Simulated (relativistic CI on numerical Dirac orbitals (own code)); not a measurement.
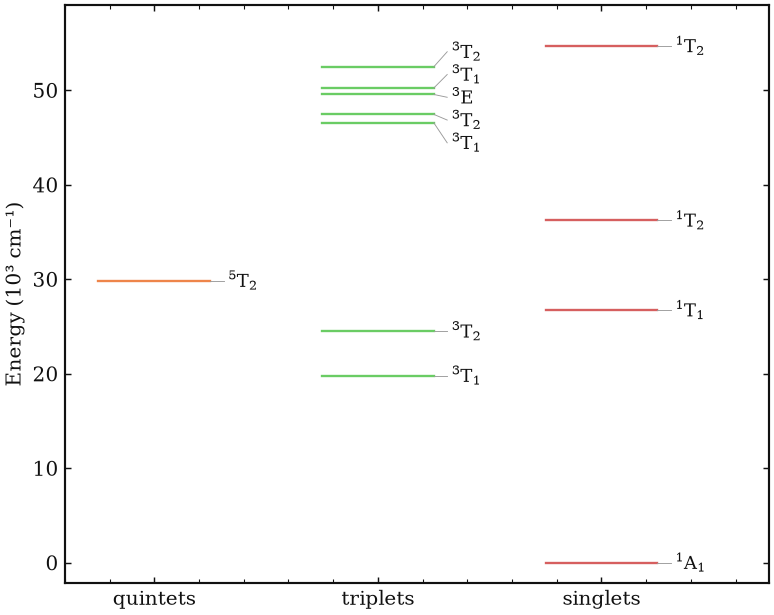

Terms of a d⁶ ion in a cubic field. Parametric ligand-field model of a d shell (Racah B and C, crystal field, no spin-orbit coupling), computed by exact diagonalisation.

> Estimate 10Dq, B and C, and say whether the site is octahedral or tetrahedral.

Octahedral, |10Dq| = 29,000 cm⁻¹, B = 690 cm⁻¹, C = 3,280 cm⁻¹. The ground term is ¹A₁, low spin, with 0.0 electrons in the e pair. Lowest spin-allowed bands: ¹T₁ at 26,700 cm⁻¹, ¹T₂ at 36,200 cm⁻¹ and ¹T₂ at 54,700 cm⁻¹. Lowest spin-forbidden terms: ³T₁ at 19,800 cm⁻¹ and ³T₂ at 24,500 cm⁻¹.
